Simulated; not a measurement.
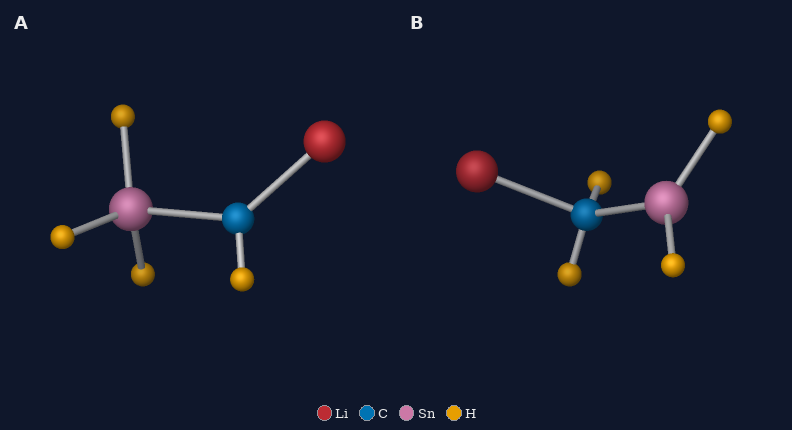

2 stationary structures of one formula. State: charge +1, singlet. Geometries: PBE0-D4/def2-TZVP. Electronic energies: RHF-CCSD(T) (frozen core)/def2-TZVPP, without zero-point energy. No frequency run is at hand to confirm each as a minimum. Each is one conformer, not always the lowest.

Which is lowest in energy, and by how much?

B is lowest (Cs); A lies 62.9 kcal/mol above it (Cs).

Run times: two timed runs behind this (CCSD(T)/def2-TZVPP; inputs of 7 atoms) took 31 s of wall time each, on 2 threads of Arm Neoverse V1. The hosts were shared with other jobs. The program was a development build.
